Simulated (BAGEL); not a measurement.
# SiH4O2 (SMILES O[SiH2]O): B3LYP/def2-SVPD (density fitting with cc-pvqz-jkfit)

What is the energy change on altering one bond length of SiH4O2 at B3LYP/def2-SVPD (density fitting with cc-pvqz-jkfit)? 

The calculation is run with BAGEL 1.2.2.

### 1 The structure to begin with

SiH4O2: 7 atoms, total charge 0, spin state singlet. As SMILES, `O[SiH2]O`. The shape is that of a PBE0-D4/def2-TZVP optimisation. This is one conformer, not always the lowest.

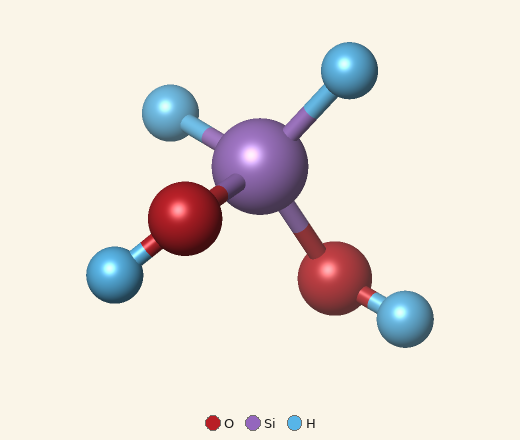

Viewed from a chosen angle; oxygen red, silicon purple, hydrogen blue.

### 2 The energy at B3LYP/def2-SVPD (density fitting with cc-pvqz-jkfit)

calc.json reads:

```json
{ "bagel": [

{
  "title": "molecule",
  "basis": "def2-svpd.json",
  "df_basis": "cc-pvqz-jkfit",
  "angstrom": true,
  "geometry": [
    { "atom": "O", "xyz": [   -1.385150,   -0.243860,   -0.354380 ] },
    { "atom": "Si", "xyz": [    0.051410,    0.422210,    0.079240 ] },
    { "atom": "O", "xyz": [    1.274030,   -0.668570,    0.183160 ] },
    { "atom": "H", "xyz": [   -1.456660,   -0.615580,   -1.234790 ] },
    { "atom": "H", "xyz": [    0.526670,    1.393040,   -0.933360 ] },
    { "atom": "H", "xyz": [   -0.229300,    1.048860,    1.391580 ] },
    { "atom": "H", "xyz": [    1.219010,   -1.336090,    0.868560 ] }
  ]
},
{ "title": "ks", "xc_func": "b3lyp" },
{ "title": "print", "file": "orbitals.molden", "orbitals": true }

]}
```

The basis set def2-SVPD is read from a file made from the Basis Set Exchange's data (not shown).

The run is started by

```
BAGEL_NUM_THREADS=1 BAGEL calc.json > calc.out
```

The program printed:

```text
* using 1 threads per process

  ===============================================================
  ===============================================================

  *** Geometry ***

  { "atom" : "O", "xyz" : [     -2.617554,     -0.460829,     -0.669681 ] },
  { "atom" : "Si", "xyz" : [      0.097151,      0.797861,      0.149742 ] },
  { "atom" : "O", "xyz" : [      2.407568,     -1.263414,      0.346122 ] },
  { "atom" : "H", "xyz" : [     -2.752688,     -1.163278,     -2.333415 ] },
  { "atom" : "H", "xyz" : [      0.995262,      2.632464,     -1.763795 ] },
  { "atom" : "H", "xyz" : [     -0.433314,      1.982058,      2.629705 ] },
  { "atom" : "H", "xyz" : [      2.303595,     -2.524844,      1.641341 ] },

  Number of auxiliary basis functions:      564

  Since a DF basis is specified, we compute 2- and 3-index integrals:
    o Being stored without compression. Storage requirement is 0.047 GB

  Number of basis functions:      102
  Number of electrons      :       34

    * METHOD: MOLECULE                             0.44

  *** Kohn-Sham DFT ***

    * Removing 11393 points whose weight is below 1.00e-10
    * Grid points: 92949

  === Nuclear Repulsion ===
   120.4739519771

       - DIIS with orbital gradients will be used.

  === KS iteration (b3lyp / def2-svpd.json) ===
      0       -420.89483405          0.10328064           0.51
      1       -405.45206443          0.16540826           0.52
      2       -425.26067123          0.10681656           0.47
      3       -440.15102555          0.06998639           0.50
      4       -441.97700478          0.02826153           0.48
      5       -441.89638716          0.03249320           0.57
      6       -442.02752680          0.02525365           0.48
      7       -442.21754648          0.01034621           0.47
      8       -442.25955516          0.00057735           0.46
      9       -442.25969887          0.00014341           0.48
     10       -442.25970584          0.00004306           0.47
     11       -442.25970653          0.00000749           0.47
     12       -442.25970655          0.00000207           0.46
     13       -442.25970655          0.00000084           0.47
     14       -442.25970655          0.00000018           0.48
     15       -442.25970655          0.00000007           0.48
     16       -442.25970655          0.00000001           0.48
     17       -442.25970655          0.00000000           0.47
    * SCF iteration converged.

    * Permanent dipole moment:
           (    0.041736,     0.342627,     0.064245) a.u.

    * METHOD: KS                                   9.43

    * METHOD: PRINT                                0.02

  ===============================================================
```

Wall time 10 s (1 thread of Intel Xeon Platinum 8259CL at 2.50GHz (Skylake/Cascade Lake), shared host); peak memory 0.45 GiB.

### 3 The distorted shape, same level

input.json reads:

```json
{ "bagel": [

{
  "title": "molecule",
  "basis": "def2-svpd.json",
  "df_basis": "cc-pvqz-jkfit",
  "angstrom": true,
  "geometry": [
    { "atom": "O", "xyz": [   -3.109044,   -1.043154,   -0.874731 ] },
    { "atom": "Si", "xyz": [    0.051410,    0.422210,    0.079240 ] },
    { "atom": "O", "xyz": [    1.274030,   -0.668570,    0.183160 ] },
    { "atom": "H", "xyz": [   -3.180554,   -1.414874,   -1.755141 ] },
    { "atom": "H", "xyz": [    0.526670,    1.393040,   -0.933360 ] },
    { "atom": "H", "xyz": [   -0.229300,    1.048860,    1.391580 ] },
    { "atom": "H", "xyz": [    1.219010,   -1.336090,    0.868560 ] }
  ]
},
{
  "title": "ks",
  "xc_func": "b3lyp"
},
{
  "title": "print",
  "file": "orbitals.molden",
  "orbitals": true
}

]}
```

The basis set def2-SVPD is read from a file made from the Basis Set Exchange's data (not shown).

The run is started by

```
BAGEL_NUM_THREADS=1 BAGEL input.json > input.out
```

The program printed:

```text
* using 1 threads per process

  ===============================================================
  ===============================================================

  *** Geometry ***

  { "atom" : "O", "xyz" : [     -5.875242,     -1.971275,     -1.653002 ] },
  { "atom" : "Si", "xyz" : [      0.097151,      0.797861,      0.149742 ] },
  { "atom" : "O", "xyz" : [      2.407568,     -1.263414,      0.346122 ] },
  { "atom" : "H", "xyz" : [     -6.010376,     -2.673724,     -3.316736 ] },
  { "atom" : "H", "xyz" : [      0.995262,      2.632464,     -1.763795 ] },
  { "atom" : "H", "xyz" : [     -0.433314,      1.982058,      2.629705 ] },
  { "atom" : "H", "xyz" : [      2.303595,     -2.524844,      1.641341 ] },

  Number of auxiliary basis functions:      564

  Since a DF basis is specified, we compute 2- and 3-index integrals:
    o Being stored without compression. Storage requirement is 0.047 GB

  Number of basis functions:      102
  Number of electrons      :       34

    * METHOD: MOLECULE                             0.45

  *** Kohn-Sham DFT ***

    * Removing 9484 points whose weight is below 1.00e-10
    * Grid points: 94858

  === Nuclear Repulsion ===
    91.8858472984

       - DIIS with orbital gradients will be used.

  === KS iteration (b3lyp / def2-svpd.json) ===
      0       -420.68348865          0.08569288           0.54
      1       -391.13065366          0.10215886           0.51
      2       -385.08017988          0.23142306           0.48
      3       -406.60142795          0.11541919           0.53
      4       -428.46234326          0.07457670           0.48
      5       -440.26757470          0.05043208           0.48
      6       -437.14282810          0.06001811           0.49
      7       -438.54988760          0.06881277           0.48
      8       -441.78847671          0.01864416           0.48
      9       -441.77771390          0.02029898           0.49
     10       -441.92073286          0.01222955           0.48
     11       -441.83308819          0.02005401           0.48
     12       -441.69333065          0.02393784           0.48
     13       -441.59474619          0.02642088           0.49
     14       -441.52484431          0.02707698           0.48
     15       -441.70844244          0.02443728           0.47
     16       -441.46640222          0.03000903           0.48
     17       -441.83020806          0.01820514           0.48
     18       -442.02540787          0.00595274           0.48
     19       -441.95594494          0.01345266           0.48
     20       -442.03290625          0.00643037           0.48
     21       -442.03821923          0.00549771           0.48
     22       -442.04717732          0.00364346           0.50
     23       -442.05241210          0.00190831           0.48
     24       -442.05423758          0.00054986           0.48
     25       -442.05439806          0.00005611           0.49
     26       -442.05439988          0.00001080           0.48
     27       -442.05439993          0.00000469           0.49
     28       -442.05439994          0.00000152           0.49
     29       -442.05439994          0.00000014           0.49
     30       -442.05439994          0.00000010           0.49
     31       -442.05439994          0.00000005           0.49
     32       -442.05439994          0.00000005           0.49
     33       -442.05439994          0.00000001           0.49
     34       -442.05439994          0.00000003           0.50
     35       -442.05439994          0.00000000           0.48
    * SCF iteration converged.

    * Permanent dipole moment:
           (   -2.122511,    -0.597845,    -0.722400) a.u.

    * METHOD: KS                                  18.29

    * METHOD: PRINT                                0.02

  ===============================================================
```

Wall time 19 s (1 thread of Intel Xeon Platinum 8259CL at 2.50GHz (Skylake/Cascade Lake), shared host); peak memory 0.46 GiB.

### 4 What came out

At B3LYP/def2-SVPD (density fitting with cc-pvqz-jkfit):

| quantity | value |
| --- | --- |
| first shape: total energy | -442.25971 Eh |
| first shape: dipole moment | 0.89 D |
| first shape: HOMO energy | -8.74 eV |
| first shape: LUMO energy | -0.26 eV |
| first shape: HOMO–LUMO gap | 8.48 eV |
| distorted shape: total energy | -442.05440 Eh |
| distorted shape: dipole moment | 5.90 D |
| distorted shape: HOMO energy | -6.36 eV |
| distorted shape: LUMO energy | -4.57 eV |
| distorted shape: HOMO–LUMO gap | 1.79 eV |
| energy change with the O1–Si2 bond stretched from 1.642 to 3.612 Å | 5.587 eV |

**Reading.** One bond (distorted shape) is far stretched, which a spin-restricted single reference describes badly; a broken-symmetry solution may lie lower. With the O1–Si2 bond stretched from 1.642 to 3.612 Å the energy rises by 5.59 eV (539 kJ/mol). The first shape isn't relaxed at this level, so the change isn't measured from a minimum. A restricted reference can't describe the breaking bond well at this length.
